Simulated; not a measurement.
# Two runs on C6O3S3W

System: C6O3S3W (fac-W(CS)3(CO)3), multiplicity 3.
Method of the first run: UKS PBE0-D4/def2-TZVP.

The geometry comes from this level: PBE-D4/def2-SVP. Text and figures count atoms from 1; the logs count them from 0 in places.

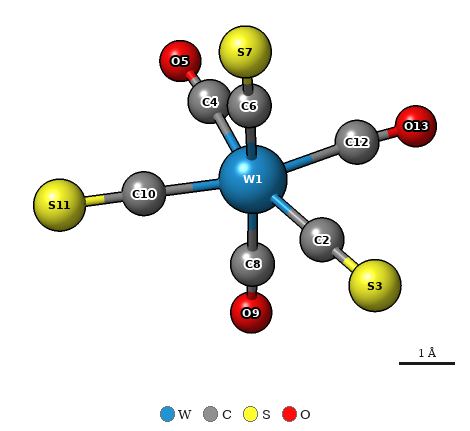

Figure 1. The structure as given in the input (ball-and-stick view, seen at a tilt; atoms are numbered from 1 in the order of the input). Sticks mark near contacts.

Input file, the first run:
```yaml
crystal:
  periodic: [false, false, false]
  atoms:
    - {symbol: W, position_ang: [-0.025128, 0.076433, 0.077733]}
    - {symbol: C, position_ang: [-0.015708, -0.444908, 2.049107]}
    - {symbol: S, position_ang: [0.017532, -0.840811, 3.574931]}
    - {symbol: C, position_ang: [0.010372, -0.006314, -2.070011]}
    - {symbol: O, position_ang: [0.052489, 0.079039, -3.222052]}
    - {symbol: C, position_ang: [2.002685, 0.151518, 0.145778]}
    - {symbol: S, position_ang: [3.557071, 0.258368, 0.253269]}
    - {symbol: C, position_ang: [-2.126236, 0.158198, 0.175890]}
    - {symbol: O, position_ang: [-3.275901, 0.238696, 0.264385]}
    - {symbol: C, position_ang: [-0.054020, 2.046207, -0.449541]}
    - {symbol: S, position_ang: [-0.062468, 3.576077, -0.832521]}
    - {symbol: C, position_ang: [-0.040950, -2.069480, -0.020612]}
    - {symbol: O, position_ang: [-0.039737, -3.223022, 0.053644]}
basis:
  gaussian: {orbitals: def2-TZVP, initial_orbitals: start.molden}
magnetization: {spin_polarized: true, initial_magnetization: 2}
hamiltonian: {xc: pbe0, dispersion: d4}
scf: {omitted_lower_state_checks: [starts]}
output: {orbitals: {seedname: orbitals}}
```

Command:
```bash
dft run in.yaml --threads 4 --pin off --events-out ev --progress --plain --max-ram 6963MiB
```

Hardware: 4 threads of Arm Neoverse V2, 23 GiB of memory available, shared host.

Output (the first run):
```
Functional definition: PBE0
  parameter a = 0.25
  parameter kappa = 0.804
  parameter beta = 0.06672455060314922
  exchange = (1 - a)*pbe_x(kappa = kappa, mu = beta*pi^2/3) + a*exact_x
  correlation = pbe_c(beta = beta)
these checks for a lower state are left out or cut short: starts
2746 factors; their error is unknown
the host lacks memory for fits, so the integrals are decomposed
2826 factors; integrals over basis functions are off by at most 1.2e-3 eV
mean field evaluation 1: about -46663.3979 eV, gradient 1.8e2 eV
mean field evaluation 2: about -46672.6782 eV, gradient 8.6e0 eV
mean field evaluation 4: about -46673.3558 eV, gradient 6.9e-1 eV
mean field evaluation 8: about -46673.3622 eV, gradient 1.3e-4 eV
mean field -46673.36218885 eV, -1715.2144240990 hartree, gradient 2.5e-5 eV, S^2 2.008219; 0 other end points of the search recorded, 0 dependent functions left out
reference -46673.36222794 eV, -1715.2144255355 hartree; 62, 60 occupied and 368, 370 virtual orbitals, 2826 factors
Total energy: -46673.98742681 eV, -1715.2374011703 hartree
Checks for a lower state left out: starts
```

For the second run the input was changed thus:
```diff
-hamiltonian: {xc: pbe0, dispersion: d4}
+hamiltonian: {xc: r2scan, dispersion: d4}
```

How does the second run compare with the first run?

The total energies belong to different models, so their difference says nothing on which is more stable or more accurate. The HOMO goes from −4.74 to −4.20 eV. The LUMO goes from −4.59 to −5.29 eV. Where the LUMO lies below the HOMO, the two belong to different spins, or the levels aren't filled from the bottom.

Output (the second run):
```
Functional definition: r2SCAN
  parameter k0 = 0.174
  parameter k1 = 0.065
  parameter a1 = 4.9479
  exchange = r2scan_x(k0 = k0, k1 = k1, a1 = a1)
  correlation = r2scan_c
these checks for a lower state are left out or cut short: starts
2640 factors; their error is unknown
mean field evaluation 1: about -46692.1614 eV, gradient 8.3e0 eV
mean field evaluation 2: about -46692.3118 eV, gradient 2.6e-1 eV
mean field evaluation 4: about -46692.3001 eV, gradient 3.7e-3 eV
mean field evaluation 8: about -46692.3001 eV, gradient 6.2e-5 eV
mean field -46692.30013307 eV, -1715.9103807125 hartree, gradient 1.1e-5 eV, S^2 2.007924; 0 other end points of the search recorded, 0 dependent functions left out
reference -46692.30014934 eV, -1715.9103813105 hartree; 62, 60 occupied and 368, 370 virtual orbitals, 2640 factors
Total energy: -46692.49582565 eV, -1715.9175722823 hartree
Checks for a lower state left out: starts
```

The two runs side by side:

| quantity | the first run | the second run |
| --- | --- | --- |
| outcome | converged | converged |
| total energy (hartree) | −1715.237401 | −1715.917572 |
| HOMO (eV) | −4.74 | −4.20 |
| LUMO (eV) | −4.59 | −5.29 |
| ⟨S²⟩ | 2.008 | 2.008 |
| basis functions | 430 | 430 |
| wall time (shared host) | 44 s | 43 s |
